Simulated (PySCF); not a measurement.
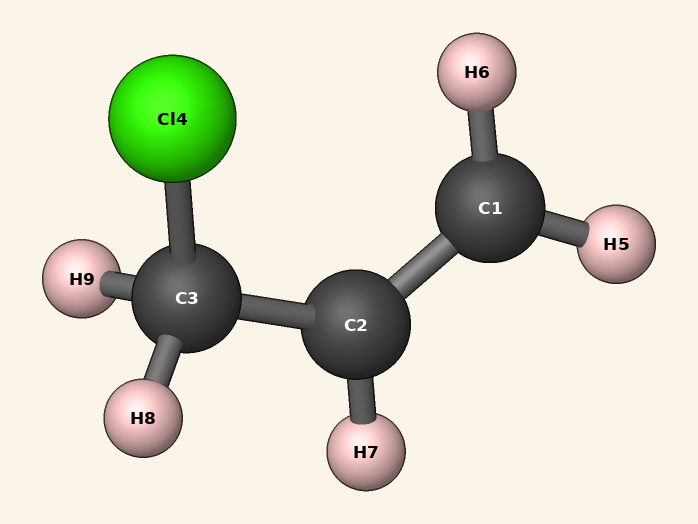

The questions are on Mulliken spin populations. Charge +1, doublet. Computed geometry: GFN2-xTB optimisation. No frequency run is at hand to confirm it as a minimum. Method: UKS B3LYP, pcH-1 on C Cl H, non-relativistic (PySCF 2.14.0).

Give the Mulliken spin populations atom by atom.

```json
{"atom": "C1", "value (e)": "0.48"}
{"atom": "C2", "value (e)": "0.25"}
{"atom": "C3", "value (e)": "−0.01"}
{"atom": "Cl4", "value (e)": "0.18"}
{"atom": "H5", "value (e)": "−0.02"}
{"atom": "H6", "value (e)": "−0.02"}
{"atom": "H7", "value (e)": "−0.01"}
{"atom": "H8", "value (e)": "0.06"}
{"atom": "H9", "value (e)": "0.08"}
```

The run warned: orbitally degenerate or nearly so: second-order g, spin-orbit hyperfine and D do not apply.

Mulliken values depend strongly on the basis set.

Run time: the PySCF run behind this (9 atoms in its input) took 12 s of wall time on one thread of Intel Xeon 6975P-C, with a peak memory of 0.63 GiB. The host was shared with other jobs, which can slow a run.
